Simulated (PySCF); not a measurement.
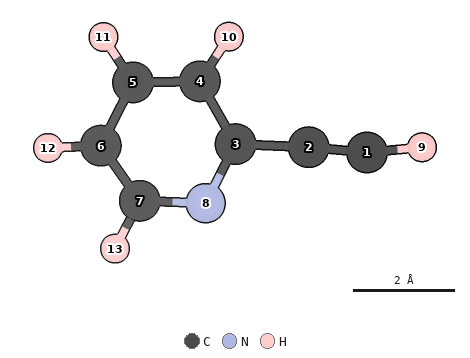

**Figure 1.** The structure (ball-and-stick view, seen on its broad side; atoms are numbered from 1 in the order of the input). Bond lengths as drawn: C–C 1.18 to 1.47 Å, C–H 1.06 to 1.10 Å and C–N 1.32 Å.

Run report: C7H5N, NMR shielding calculation

- system: C7H5N (2-ethynylpyridine)
- method: GIAO KT3/pcSseg-1 NMR shielding, non-relativistic, gas phase (PySCF 2.14.0)

The geometry comes from this level: GFN2-xTB, MD frame at 1599 fs, 300 K. Figures and captions count atoms from 1; the log counts them from 0 in places.

Input:
```
{"job": {"kind": "nmr", "xc": "KT3", "basis": "pcSseg-1", "pop": false}, "charge": 0, "multiplicity": 1}
C      2.346235    -1.736848     2.209772
C      1.644672    -1.137534     1.475467
C      0.719373    -0.382582     0.624506
C      1.172563     0.421523    -0.485248
C      0.285508     1.179595    -1.128877
C     -1.082120     1.010866    -0.810404
C     -1.407842     0.074147     0.100459
N     -0.564843    -0.584881     0.879967
H      3.135730    -2.343919     2.674173
H      2.231400     0.529698    -0.590342
H      0.598440     1.992326    -1.785155
H     -1.813026     1.546478    -1.353641
H     -2.470944    -0.178226     0.210662
```

The first line tells a small driver script what to run in PySCF; the rest is the geometry in Å.

Machine: 1 CPU thread, shared host.

Launch command:
```bash
OMP_NUM_THREADS=1 python <driver script> task.json out
```

Log:
```
coarse grid: 11768 points
cycle   1  E = -329.5921353049  dE =  1.302e+00  |g| = 5.495e-01  |ddm| = 3.780e+00
cycle   2  E = -329.5334021610  dE =  5.873e-02  |g| = 7.389e-01  |ddm| = 1.650e+00
cycle   3  E = -329.6631203389  dE = -1.297e-01  |g| = 1.968e-01  |ddm| = 9.983e-01
cycle   4  E = -329.6723735442  dE = -9.253e-03  |g| = 6.445e-02  |ddm| = 2.545e-01
cycle   5  E = -329.6732881461  dE = -9.146e-04  |g| = 3.178e-02  |ddm| = 8.418e-02
cycle   6  E = -329.6735320959  dE = -2.439e-04  |g| = 8.964e-03  |ddm| = 2.972e-02
cycle   7  E = -329.6735485602  dE = -1.646e-05  |g| = 4.878e-03  |ddm| = 1.221e-02
cycle   8  E = -329.6735551918  dE = -6.632e-06  |g| = 9.146e-04  |ddm| = 5.307e-03
final grid: 116312 points
cycle   9  E = -329.6614193624  dE = -2.261e-04  |g| = 5.549e-03  |ddm| = 1.382e-01
cycle  10  E = -329.6614149437  dE =  4.419e-06  |g| = 6.508e-03  |ddm| = 1.212e-02
cycle  11  E = -329.6614242964  dE = -9.353e-06  |g| = 3.089e-03  |ddm| = 9.664e-03
cycle  12  E = -329.6614267327  dE = -2.436e-06  |g| = 6.840e-04  |ddm| = 3.629e-03
cycle  13  E = -329.6614268465  dE = -1.137e-07  |g| = 2.384e-04  |ddm| = 8.877e-04
cycle  14  E = -329.6614268586  dE = -1.211e-08  |g| = 1.166e-04  |ddm| = 3.386e-04
cycle  15  E = -329.6614268620  dE = -3.433e-09  |g| = 4.358e-05  |ddm| = 1.357e-04
cycle  16  E = -329.6614268625  dE = -4.543e-10  |g| = 1.017e-05  |ddm| = 4.551e-05
```

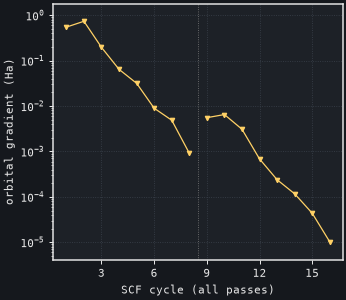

**Figure 2.** Convergence of the self-consistent field: orbital gradient against the SCF cycle. The dotted line marks the change from a coarse to the final integration grid. The first 8 cycles use a coarse grid, the final grid takes over at cycle 9, and the field converges after 16 cycles in all.

```
converged SCF energy = -329.6614268625

GIAO shielding tensors (ppm)
atom      isotropic    diamagn.    paramagn.     s11        s22        s33       span
  0 C      112.459     261.869    -149.410     54.274     59.045    224.058    169.784
  1 C      101.793     247.654    -145.861      6.561     15.914    282.903    276.342
  2 C       42.055     257.441    -215.386    -54.623     47.087    133.700    188.323
  3 C       63.655     252.252    -188.598    -34.242     58.758    166.448    200.690
  4 C       58.117     250.945    -192.828    -45.526     43.281    176.597    222.124
  5 C       72.973     255.400    -182.427    -26.517     68.679    176.758    203.275
  6 C       45.570     248.025    -202.455    -48.881     42.498    143.091    191.972
  7 N      -63.912     330.003    -393.914   -335.536   -139.126    282.926    618.461
  8 H       27.832      31.959      -4.126     23.584     24.290     35.623     12.040
  9 H       24.704      31.589      -6.885     21.482     23.954     28.676      7.194
 10 H       24.122      30.078      -5.956     21.122     24.592     26.652      5.529
 11 H       25.331      31.838      -6.507     23.026     24.680     28.287      5.261
 12 H       23.264      29.395      -6.131     18.960     23.977     26.855      7.894
```

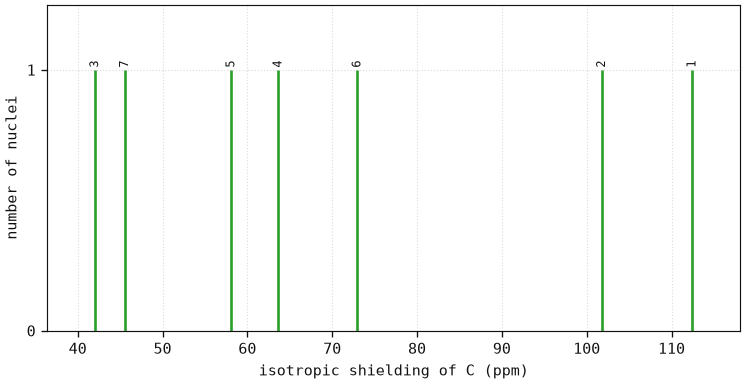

**Figure 3.** Isotropic shieldings of the carbon nuclei in this fixed geometry, labelled by atom number; shielding grows to the right, so chemical shift grows to the left. The least shielded is C3 (42.1 ppm), the most shielded C1 (112.5 ppm).

Key numbers:

| quantity | value |
| --- | --- |
| outcome | converged |
| total energy | −329.661427 hartree |
| HOMO | −6.25 eV |
| LUMO | −2.21 eV |
| dipole moment | 2.33 D |
| isotropic shielding, C | 42.1 to 112.5 ppm |
| isotropic shielding, N | −63.9 ppm |
| isotropic shielding, H | 23.3 to 27.8 ppm |
| wall time | 21 s |
| peak memory | 0.61 GiB |

Hardware: one thread of Arm Neoverse V2. The machine was shared with other jobs.
